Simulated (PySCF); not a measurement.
**Property calculation, with input and output: CH2AlN**

CH2AlN, SMILES N#[C][AlH2], computed with CCSD/6-31G*, RHF (PySCF 2.14.0).

The geometry comes from this level: PBE0-D4/def2-TZVP.

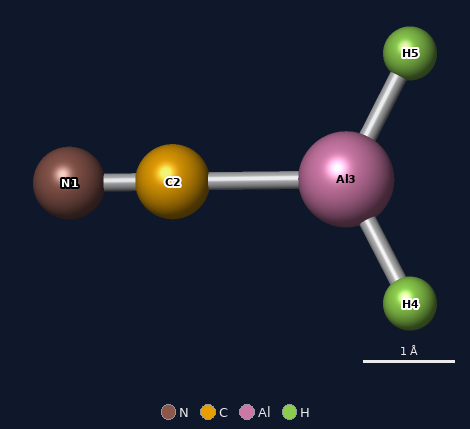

The structure (ball-and-stick view, seen on its broad side; atoms are numbered from 1 in the order of the input). Sticks mark near contacts.

Key numbers:

| quantity | value |
| --- | --- |
| outcome | converged |
| total energy | −335.729152 hartree |
| SCF energy | −335.378225 hartree |
| correlation energy | −0.350928 hartree |
| basis functions | 50 |
| T1 diagnostic | 0.010 |
| HOMO of the SCF reference | −12.27 eV |
| LUMO of the SCF reference | 0.30 eV |
| hardware | 1 thread of Arm Neoverse V2, 24 GiB of memory available, shared host |
| wall time | 6.3 s |
| peak memory | 0.18 GiB |

The input (job.py):
```python
import numpy
from pyscf import gto, scf, cc, lo

system = gto.M(
    atom='''
N        1.382300      -1.346000       1.394200
C        0.714200      -0.698000       0.711800
Al      -0.407200       0.390000      -0.434600
H       -1.629700      -0.322900      -1.120200
H       -0.009700       1.903200      -0.592600
''',
    verbose=3,
    basis='6-31g*',
    spin=0,
    charge=0,
    max_memory=1860,
)

mf = system.RHF()
mf.conv_tol = 1e-10
mf.kernel()
if not mf.converged:
    mf = mf.newton().run(mf.mo_coeff, mf.mo_occ)

mycc = cc.CCSD(mf)
mycc.kernel()
etot = mycc.e_tot
print('E(%s) = %.9f' % ('CCSD', etot))
dip = mf.dip_moment()
pop, q = mf.mulliken_pop()
quad = mf.quad_moment()
occ = mf.mo_coeff[:, mf.mo_occ > 0]
iaos = lo.vec_lowdin(lo.iao.iao(system, occ), mf.get_ovlp())
c = iaos.T @ mf.get_ovlp() @ occ
pop_iao, q_iao = scf.hf.mulliken_pop(lo.iao.reference_mol(system), (c * mf.mo_occ[mf.mo_occ > 0]) @ c.T, numpy.eye(c.shape[0]), verbose=0)
print('IAO charges', numpy.round(q_iao, 4))
dm_corr = mycc.make_rdm1(ao_repr=True)
dip_corr = mf.dip_moment(system, dm_corr)
```

Launch command:
```bash
OMP_NUM_THREADS=1 python job.py
```

Output:
```
converged SCF energy = -335.378224504938
E(CCSD) = -335.7291524768359  E_corr = -0.3509279718982887
E(CCSD) = -335.729152477
Dipole moment(X, Y, Z, Debye): -2.06213,  2.00073, -2.10688
 ** Mulliken pop  **
pop of  0 N 1s            1.99854
pop of  0 N 2s            0.84020
pop of  0 N 3s            0.94014
pop of  0 N 2px           0.72680
pop of  0 N 2py           0.72981
pop of  0 N 2pz           0.72168
pop of  0 N 3px           0.43231
pop of  0 N 3py           0.44072
pop of  0 N 3pz           0.42384
pop of  0 N 3dxy          0.00786
pop of  0 N 3dyz          0.00799
pop of  0 N 3dz^2         0.01148
pop of  0 N 3dxz          0.00814
pop of  0 N 3dx2-y2       0.01094
pop of  1 C 1s            1.99798
pop of  1 C 2s            0.69750
pop of  1 C 3s            0.63721
pop of  1 C 2px           0.62444
pop of  1 C 2py           0.61401
pop of  1 C 2pz           0.63333
pop of  1 C 3px           0.26124
pop of  1 C 3py           0.25584
pop of  1 C 3pz           0.26865
pop of  1 C 3dxy          0.00696
pop of  1 C 3dyz          0.00727
pop of  1 C 3dz^2         0.00851
pop of  1 C 3dxz          0.00754
pop of  1 C 3dx2-y2       0.00917
pop of  2 Al 1s           1.99976
pop of  2 Al 2s           1.99905
pop of  2 Al 3s           0.80790
pop of  2 Al 4s           0.13360
pop of  2 Al 2px          1.99237
pop of  2 Al 2py          1.99375
pop of  2 Al 2pz          1.99095
pop of  2 Al 3px          0.39482
pop of  2 Al 3py          0.56691
pop of  2 Al 3pz          0.21933
pop of  2 Al 4px          0.04086
pop of  2 Al 4py          0.06617
pop of  2 Al 4pz          0.01539
pop of  2 Al 3dxy         0.05262
pop of  2 Al 3dyz         0.03059
pop of  2 Al 3dz^2        0.01545
pop of  2 Al 3dxz         0.03082
pop of  2 Al 3dx2-y2      0.03979
pop of  3 H 1s            0.47446
pop of  3 H 2s            0.66543
pop of  4 H 1s            0.47446
pop of  4 H 2s            0.66541
 ** Mulliken atomic charges  **
charge of    0N =     -0.30045
charge of    1C =     -0.02967
charge of    2Al =      0.60986
charge of    3H =     -0.13988
charge of    4H =     -0.13987
Traceless quadrupole moment (Debye*A):

IAO charges [-0.1979 -0.2424  0.896  -0.2279 -0.2279]
Dipole moment(X, Y, Z, Debye): -1.94558,  1.88764, -1.98787
```

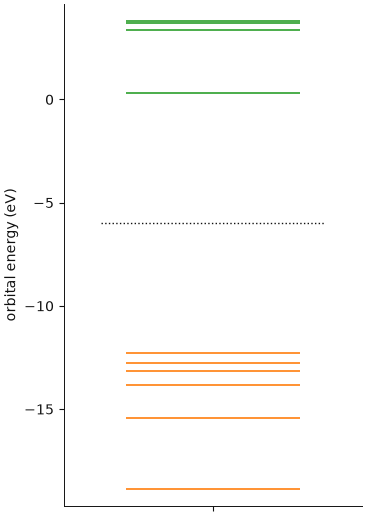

Orbital energies near the frontier (SCF reference); the dotted line parts filled from empty levels, and levels within 0.02 eV of each other stand side by side. Highest filled −12.27 eV, lowest empty 0.30 eV, 12.57 eV apart.
